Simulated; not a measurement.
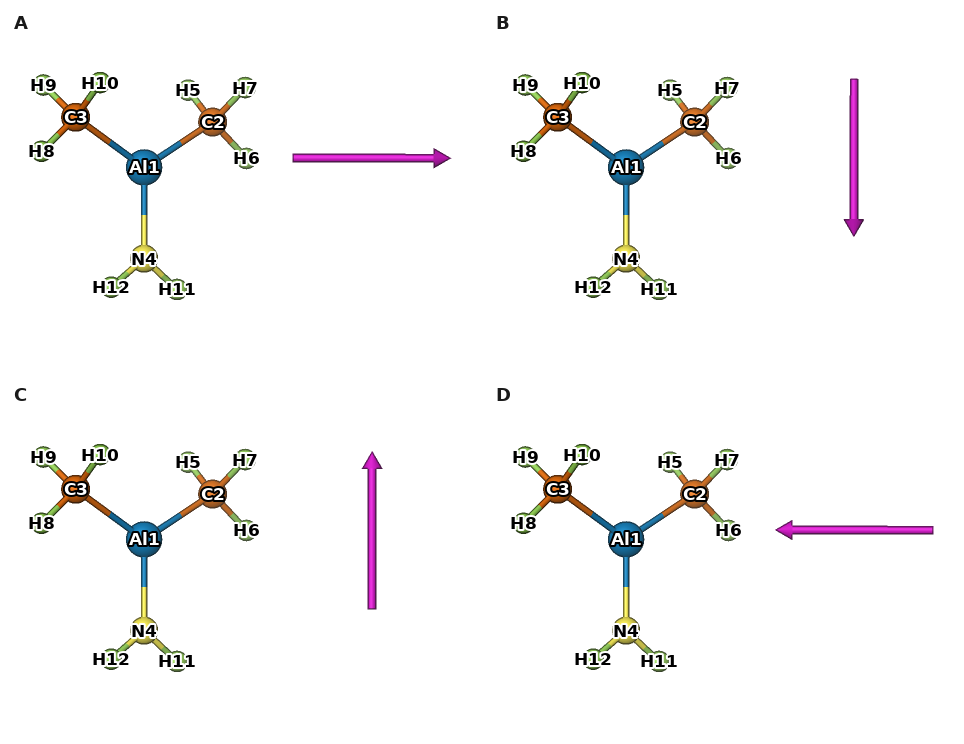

The same molecule four times, each with an arrow. The geometry was computed by an optimisation with PBE0-D4/def2-TZVP. Level of theory: RKS PBE0-D4/def2-TZVP.

Which arrow points along the dipole moment, from the negative to the positive end?

Answer. B. The dipole moment is 0.64 D; it points from the side of H5, H7, H9, H10 to the side of H11, H12 (the outermost atoms at the two ends).

Cost: a run of the PBE0-D4/def2-TZVP relaxation behind this (12 atoms in its input) took 37 s (wall time) on 4 threads of Arm Neoverse V1. The host was shared with other jobs. The program was a development build.
